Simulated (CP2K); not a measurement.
# CH2F4GeO (SMILES [F][GeH2][O]C(F)(F)F), step by step, part 2 of 3

CP2K 2026.2.

## (3) The triplet: energy and gradient at PM6 (run 2)

Contents of molecule.xyz:

```xyz
9

F      4.856049     5.408737     6.022836
Ge     6.531173     5.863031     6.215581
O      6.266714     7.658219     6.129571
C      6.928661     8.782781     6.161558
F      7.612535     8.928403     7.301905
F      7.831279     8.862034     5.177950
F      6.116420     9.822706     6.045557
H      7.230247     5.515641     4.948727
H      6.898320     5.601054     7.633664
```

Contents of mol.inp:

```
&GLOBAL
    PROJECT mol
    RUN_TYPE ENERGY_FORCE
    PRINT_LEVEL MEDIUM
&END GLOBAL
&FORCE_EVAL
    METHOD Quickstep
    &DFT
        MULTIPLICITY 3
        SPIN_POLARIZED T
        &QS
            METHOD PM6
            EPS_DEFAULT 1.0E-10
            &SE
                &COULOMB
                    CUTOFF [angstrom] 50
                    RC_RANGE [angstrom] 0
                &END COULOMB
                &EXCHANGE
                    CUTOFF [angstrom] 50
                    RC_RANGE [angstrom] 0
                &END EXCHANGE
            &END SE
        &END QS
        &POISSON
            PERIODIC NONE
            POISSON_SOLVER ANALYTIC
        &END POISSON
        &SCF
            SCF_GUESS ATOMIC
            EPS_SCF 1.0E-07
            MAX_SCF 40
            &OT
                MINIMIZER DIIS
                PRECONDITIONER FULL_SINGLE_INVERSE
            &END OT
            &OUTER_SCF
                EPS_SCF 1.0E-07
                MAX_SCF 8
            &END OUTER_SCF
        &END SCF
        &PRINT
            &MOMENTS
                PERIODIC F
                REFERENCE COM
                MAX_MOMENT 1
            &END MOMENTS
            &MO_CUBES
                NLUMO 5
                NHOMO -1
                WRITE_CUBE F
            &END MO_CUBES
            &HIRSHFELD OFF
            &END HIRSHFELD
        &END PRINT
    &END DFT
    &SUBSYS
        &CELL
            ABC 13 14.4 12.7
            PERIODIC NONE
        &END CELL
        &TOPOLOGY
            COORD_FILE_NAME molecule.xyz
            COORD_FILE_FORMAT XYZ
            &CENTER_COORDINATES
            &END CENTER_COORDINATES
        &END TOPOLOGY
    &END SUBSYS
    &PRINT
        &FORCES ON
        &END FORCES
    &END PRINT
&END FORCE_EVAL
```

Launch:

```sh
$ OMP_NUM_THREADS=1 cp2k.psmp -i mol.inp > mol.out 2>&1
```

The log of the run, cut to the lines that bear on the results:

```text
CP2K| version string:                                       CP2K version 2026.2
[...]
 GLOBAL| Method name                                                        CP2K
[...]
 GLOBAL| Run type                                                   ENERGY_FORCE
[...]
                             - Atoms:                                          9
[...]
                             - Spherical basis functions:                     30
[...]
 Number of electrons:                                                         23
[...]
  *** SCF run converged in    27 steps ***
  Core-core repulsion energy [eV]:                           4345.89165128727836
  Core Hamiltonian energy [eV]:                             -4015.98231233912247
  Two-electron integral energy [eV]:                        -5467.81580749546720
  Electronic energy [eV]:                                   -6749.89021608685562
  Total energy [eV]:                                        -2403.99856479957771
  Atomic reference energy [eV]:                              2395.79525390490153
  Heat of formation [kcal/mol]:                              -189.17285825475361
[...]
 ENERGY| Total FORCE_EVAL ( QS ) energy [hartree]            -88.345325525236802
[...]
```

It took 2 s on 1 thread of Intel Xeon 6975P-C (Granite Rapids), shared host; peak memory 0.19 GiB.

## (4) The triplet: a geometry optimisation at PM6 (run 3)

molecule.xyz is that of step 3.

Contents of run.inp:

```
&global
 project run
 run_type GEO_OPT
 print_level LOW
&end global

&force_eval
 method QUICKSTEP
 &dft
  charge 0
  multiplicity 3
  uks T
  &qs
   method PM6
   eps_default 1.0E-10
   &se
    &coulomb
     cutoff [angstrom] 50
     rc_range [angstrom] 0
    &end coulomb
    &exchange
     cutoff [angstrom] 50
     rc_range [angstrom] 0
    &end exchange
   &end se
  &end qs
  &poisson
   periodic NONE
   poisson_solver ANALYTIC
  &end poisson
  &scf
   scf_guess ATOMIC
   eps_scf 1.0E-07
   max_scf 40
   &ot ON
    minimizer DIIS
    preconditioner FULL_SINGLE_INVERSE
   &end ot
   &outer_scf
    eps_scf 1.0E-07
    max_scf 8
   &end outer_scf
  &end scf
  &print
   &moments
    periodic F
    reference COM
    max_moment 1
   &end moments
   &mulliken OFF
   &end mulliken
   &hirshfeld OFF
   &end hirshfeld
  &end print
 &end dft
 &subsys
  &cell
   abc [angstrom] 13 14.4 12.7
   periodic NONE
  &end cell
  &topology
   coord_file_name molecule.xyz
   coord_file_format XYZ
   &center_coordinates
   &end center_coordinates
  &end topology
 &end subsys
&end force_eval

&motion
 &geo_opt
  optimizer BFGS
  max_iter 100
  max_force 4.5E-04
  rms_force 3.0E-04
 &end geo_opt
 &print
  &trajectory
   &each
    geo_opt 1
   &end each
  &end trajectory
  &forces ON
   &each
    geo_opt 1
   &end each
  &end forces
  &restart OFF
  &end restart
  &restart_history OFF
  &end restart_history
 &end print
&end motion
```

Launch:

```sh
$ OMP_NUM_THREADS=1 cp2k.psmp run.inp > run.out
```

The log of the run:

```text
CP2K| version string:                                       CP2K version 2026.2
 CP2K| Input file name                                                   run.inp

 GLOBAL| Basis set file name                                           BASIS_SET
 GLOBAL| Potential file name                                           POTENTIAL
 GLOBAL| Coordinate file name                                       molecule.xyz
 GLOBAL| Method name                                                        CP2K
 GLOBAL| Project name                                                        run
 GLOBAL| Run type                                                        GEO_OPT
 GLOBAL| FFT library                                                       FFTW3
 GLOBAL| Diagonalization library                                       ScaLAPACK
 GLOBAL| Global print level                                                  LOW
 GLOBAL| Total number of message passing processes                             1
 GLOBAL| Number of threads for this process                                    1
 GLOBAL| CPU model name                                 Intel(R) Xeon(R) 6975P-C

 GENERATE|  Preliminary Number of Bonds generated:                             0
 GENERATE|  Achieved consistency in connectivity generation.

                                   2008 - 2015

 SEMIEMPIRICAL|                             Coulomb Integral cutoff/taper values
 SEMIEMPIRICAL| Cutoff [a.u.]                                             94.486
 SEMIEMPIRICAL| Taper  [a.u.]                                             94.486
 SEMIEMPIRICAL| Range  [a.u.]                                              0.000

 SEMIEMPIRICAL|                            Exchange Integral cutoff/taper values
 SEMIEMPIRICAL| Cutoff [a.u.]                                             94.486
 SEMIEMPIRICAL| Taper  [a.u.]                                             94.486
 SEMIEMPIRICAL| Range  [a.u.]                                              0.000

 TOTAL NUMBERS AND MAXIMUM NUMBERS

  Total number of            - Atomic kinds:                                   5
                             - Atoms:                                          9
                             - Shell sets:                                    16
                             - Shells:                                        16
                             - Primitive Cartesian functions:                 96
                             - Cartesian basis functions:                     30
                             - Spherical basis functions:                     30

  Maximum angular momentum of the orbital basis functions:                     1

 SCF PARAMETERS         Density guess:                                    ATOMIC
                        --------------------------------------------------------
                        max_scf:                                              40
                        max_scf_history:                                       0
                        max_diis:                                              4
                        --------------------------------------------------------
                        eps_scf:                                        1.00E-07
                        eps_scf_history:                                0.00E+00
                        eps_diis:                                       0.00E+00
                        eps_eigval:                                     1.00E-05
                        --------------------------------------------------------
                        level_shift [a.u.]:                             0.000000
                        --------------------------------------------------------
                        Outer loop SCF in use
                        No variables optimised in outer loop
                        eps_scf                                         1.00E-07
                        max_scf                                                8
                        No outer loop optimization
                        step_size                                       5.00E-01

 BFGS| Use rational function optimization for step estimation:                NO
 BFGS| Use model Hessian for initial guess:                                  YES
 BFGS| Restart Hessian:                                                       NO
 BFGS| Trust radius:                                                       0.472

 *******************************************************************************
 ***                     STARTING GEOMETRY OPTIMIZATION                      ***
 ***                                   BFGS                                  ***
 *******************************************************************************

 Extrapolation method: initial_guess

 Spin 1

 Number of electrons:                                                         23
 Number of occupied orbitals:                                                 23
 Number of molecular orbitals:                                                23

 Spin 2

 Number of electrons:                                                         21
 Number of occupied orbitals:                                                 21
 Number of molecular orbitals:                                                21

 Number of orbital functions:                                                 30
 Number of independent orbital functions:                                     30

 SCF WAVEFUNCTION OPTIMIZATION

[... 64 lines left out ...]
  Heat of formation [kcal/mol]:                              -189.17223370452308
[... 38 lines left out ...]
 SE_DIPOLE| Dipole type                                             non-periodic
[... 69 lines left out ...]
  outer SCF iter =    1 RMS gradient =   0.57E-06 energy =        -88.3574258894
[... 37 lines left out ...]
 SE_DIPOLE| Moment [a.u.]          -1.07218241       0.90142716      -0.16537657
[... 26 lines left out ...]
 OPT| Convergence limit for maximum gradient                        0.0004500000
[... 63 lines left out ...]
  outer SCF iter =    1 RMS gradient =   0.95E-07 energy =        -88.3626379707
[... 23 lines left out ...]
 OPT| Maximum step size is converged                                          NO
[... 58 lines left out ...]
  *** SCF run converged in    37 steps ***
[... 17 lines left out ...]
 SE_DIPOLE| Derivative [a.u.]       0.00000000       0.00000000       0.00000000
[... 28 lines left out ...]
 OPT| Convergence limit for RMS gradient                            0.0003000000
[... 62 lines left out ...]
 SE_DIPOLE| Dipole type                                             non-periodic
[... 24 lines left out ...]
 OPT| RMS step size is converged                                              NO
[... 64 lines left out ...]
  Heat of formation [kcal/mol]:                              -200.97632211472805
[... 24 lines left out ...]
 OPT| Convergence limit for maximum step size                       0.0030000000
[... 51 lines left out ...]
  Step     Update method      Time    Convergence         Total energy    Change
[... 24 lines left out ...]
 SE_DIPOLE| Moment [Debye]         -2.60538514       2.45635605      -0.41124474
[... 26 lines left out ...]
 OPT| Maximum gradient is converged                                           NO
[... 63 lines left out ...]
  outer SCF loop converged in   1 iterations or   26 steps
[... 25 lines left out ...]
 OPT| Convergence limit for RMS step size                           0.0015000000
[... 62 lines left out ...]
  Total energy [eV]:                                        -2404.51447618749080
[... 17 lines left out ...]
 OPT| Total energy [hartree]                                      -88.3642849207
[... 22 lines left out ...]
 OPT| RMS gradient is converged                                               NO
[... 62 lines left out ...]
 SE_DIPOLE| Moment [a.u.]          -0.97765904       0.90786910      -0.15262638
[... 26 lines left out ...]
 OPT| Convergence limit for maximum gradient                        0.0004500000
[... 63 lines left out ...]
  outer SCF iter =    1 RMS gradient =   0.94E-07 energy =        -88.3644162489
[... 23 lines left out ...]
 OPT| Maximum step size is converged                                          NO
[... 58 lines left out ...]
  *** SCF run converged in    37 steps ***
[... 17 lines left out ...]
 SE_DIPOLE| Derivative [a.u.]       0.00000000       0.00000000       0.00000000
[... 28 lines left out ...]
 OPT| Convergence limit for RMS gradient                            0.0003000000
[... 62 lines left out ...]
 SE_DIPOLE| Dipole type                                             non-periodic
[... 24 lines left out ...]
 OPT| RMS step size is converged                                              NO
[... 64 lines left out ...]
  Heat of formation [kcal/mol]:                              -201.17048413119718
[... 24 lines left out ...]
 OPT| Convergence limit for maximum step size                       0.0030000000
[... 51 lines left out ...]
  Step     Update method      Time    Convergence         Total energy    Change
[... 24 lines left out ...]
 SE_DIPOLE| Moment [Debye]         -2.41917431       2.31778508      -0.37642497
[... 26 lines left out ...]
 OPT| Maximum gradient is converged                                           NO
[... 63 lines left out ...]
  outer SCF loop converged in   1 iterations or   24 steps
[... 25 lines left out ...]
 OPT| Convergence limit for RMS step size                           0.0015000000
[... 62 lines left out ...]
  Total energy [eV]:                                        -2404.51893883084676
[... 17 lines left out ...]
 OPT| Total energy [hartree]                                      -88.3644489198
[... 8 lines left out ...]
 OPT| Maximum step size                                             0.0015345849
 OPT| Convergence limit for maximum step size                       0.0030000000
 OPT| Maximum step size is converged                                         YES
 OPT|
 OPT| RMS step size                                                 0.0006841739
 OPT| Convergence limit for RMS step size                           0.0015000000
 OPT| RMS step size is converged                                             YES
 OPT|
 OPT| Maximum gradient                                              0.0001556438
 OPT| Convergence limit for maximum gradient                        0.0004500000
 OPT| Maximum gradient is converged                                          YES
 OPT|
 OPT| RMS gradient                                                  0.0000568603
 OPT| Convergence limit for RMS gradient                            0.0003000000
 OPT| RMS gradient is converged                                              YES
 OPT| **************************************************************************
 OPT| Estimated peak process memory after this step [MiB]                    190

 *******************************************************************************
 ***                    GEOMETRY OPTIMIZATION COMPLETED                      ***
 *******************************************************************************

 write_final_structure: Optimization converged, writing XYZ file gladly:
  run-FINAL-1_16.xyz

 write_final_structure: Optimization converged, writing CIF file gladly:
  run-FINAL-1_16.cif

 write_final_structure: Done!

                    Reevaluating energy at the minimum

 Extrapolation method: ASPC

 Spin 1

 Number of electrons:                                                         23
 Number of occupied orbitals:                                                 23
 Number of molecular orbitals:                                                23

 Spin 2

 Number of electrons:                                                         21
 Number of occupied orbitals:                                                 21
 Number of molecular orbitals:                                                21

 Number of orbital functions:                                                 30
 Number of independent orbital functions:                                     30

 SCF WAVEFUNCTION OPTIMIZATION

  ----------------------------------- OT ---------------------------------------
  Minimizer      : DIIS                : direct inversion
                                         in the iterative subspace
                                         using   7 DIIS vectors
                                         safer DIIS on
  Preconditioner : FULL_SINGLE_INVERSE : inversion of
                                         H + eS - 2*(Sc)(c^T*H*c+const)(Sc)^T
  Precond_solver : DEFAULT
  stepsize       :    0.08000000                  energy_gap     :    0.08000000
  eps_taylor     :   0.10000E-15                  max_taylor     :             4
  ----------------------------------- OT ---------------------------------------

  Step     Update method      Time    Convergence         Total energy    Change
  ------------------------------------------------------------------------------
     1 OT DIIS     0.80E-01    0.0     0.00002284       -88.3644487196 -8.84E+01
     2 OT DIIS     0.80E-01    0.0     0.00001828       -88.3644487689 -4.93E-08
     3 OT DIIS     0.80E-01    0.0     0.00000956       -88.3644488565 -8.76E-08
[... 16 lines of this table left out ...]
    20 OT DIIS     0.80E-01    0.0     0.00000009       -88.3644489198 -1.02E-11

  *** SCF run converged in    20 steps ***

  Core-core repulsion energy [eV]:                           4252.94967739957519
  Core Hamiltonian energy [eV]:                             -4015.81857412140471
  Two-electron integral energy [eV]:                        -5283.30008421773073
  Electronic energy [eV]:                                   -6657.46861623026962

  Total energy [eV]:                                        -2404.51893883069442

  Atomic reference energy [eV]:                              2395.79525390490153
  Heat of formation [kcal/mol]:                              -201.17296944056912

  outer SCF iter =    1 RMS gradient =   0.95E-07 energy =        -88.3644489198
  outer SCF loop converged in   1 iterations or   20 steps

 SE_DIPOLE| Dipole type                                             non-periodic
 SE_DIPOLE| Moment [a.u.]          -0.95039628       0.91606775      -0.14794906
 SE_DIPOLE| Moment [Debye]         -2.41566615       2.32841174      -0.37604897
 SE_DIPOLE| Derivative [a.u.]       0.00000000       0.00000000       0.00000000

 ENERGY| Total FORCE_EVAL ( QS ) energy [hartree]            -88.364448919835112

 MEMORY| Estimated peak process memory [MiB]                                 190

 -------------------------------------------------------------------------------
 -                                                                             -
 -                                T I M I N G                                  -
 -                                                                             -
 -------------------------------------------------------------------------------
 SUBROUTINE                       CALLS  ASD         SELF TIME        TOTAL TIME
                                MAXIMUM       AVERAGE  MAXIMUM  AVERAGE  MAXIMUM
 CP2K                                 1  1.0    0.003    0.003    5.636    5.636
 cp_geo_opt                           1  2.0    0.000    0.000    5.628    5.628
 geoopt_bfgs                          1  3.0    0.003    0.003    5.628    5.628
 cp_eval_at                          18  4.0    0.002    0.002    5.613    5.613
 qs_energies                         18  5.9    0.001    0.001    5.568    5.568
 scf_env_do_scf                      18  6.9    0.001    0.001    5.528    5.528
 qs_forces                           17  5.0    0.001    0.001    5.470    5.470
 scf_env_do_scf_inner_loop          627  8.0    0.036    0.036    5.372    5.372
 qs_scf_new_mos                     627  9.0    0.004    0.004    4.811    4.811
 qs_scf_loop_do_ot                  627 10.0    0.003    0.003    4.807    4.807
 ot_scf_mini                        627 11.0    0.006    0.006    4.558    4.558
 dbcsr_multiply_generic           23459 14.1    0.254    0.254    4.269    4.269
 ot_mini                            627 12.0    0.003    0.003    3.311    3.311
 qs_ot_get_derivative              1254 13.0    0.003    0.003    2.763    2.763
 make_m2s                         46918 15.1    0.135    0.135    2.192    2.192
 -------------------------------------------------------------------------------

 -------------------------------------------------------------------------------
```

It took 6.6 s on 1 thread of Intel Xeon 6975P-C (Granite Rapids), shared host; peak memory 0.19 GiB.

Step by step:

| step | energy from the first frame kept (eV) | largest force (eV/Å) |
| --- | --- | --- |
| 1 | 0.0000 | 2.7589 |
| 2 | -0.1418 | 0.8920 |
| 3 | -0.1738 | 0.2737 |
| 4 | -0.1795 | 0.2213 |
| 5 | -0.1826 | 0.1150 |
| 6 | -0.1839 | 0.0575 |
| 7 | -0.1850 | 0.0910 |
| 8 | -0.1866 | 0.1340 |
| 9 | -0.1887 | 0.1596 |
| 10 | -0.1902 | 0.1240 |
| 11 | -0.1908 | 0.0498 |
| 12 | -0.1909 | 0.0420 |
| 13 | -0.1910 | 0.0299 |
| 14 | -0.1911 | 0.0288 |
| 15 | -0.1911 | 0.0199 |
| 16 | -0.1911 | 0.0089 |
| 17 | -0.1911 | 0.0089 |

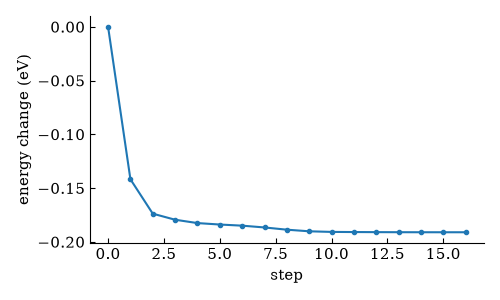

Energy along the run.

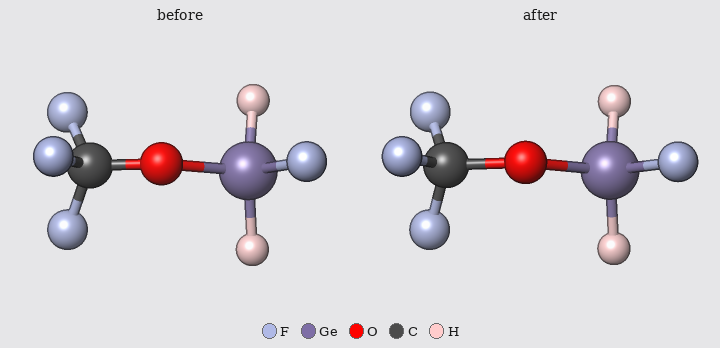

Before and after, at one scale.

After the run. Bond lengths: F1–Ge2 1.764 Å, Ge2–O3 1.889 Å, O3–C4 1.484 Å, C4–F5 1.329 Å, C4–F6 1.329 Å, C4–F7 1.322 Å, Ge2–H8 1.500 Å, Ge2–H9 1.500 Å. Some angles: F1–Ge2–O3 97.6°, Ge2–O3–C4 128.3°, O3–C4–F5 111.0°, O3–C4–F6 110.9°, O3–C4–F7 111.6°, F5–C4–F6 107.5°, F5–C4–F7 107.8°, F6–C4–F7 107.8°, F1–Ge2–H8 107.0°, F1–Ge2–H9 107.0°.

[end of part 2 of 3]
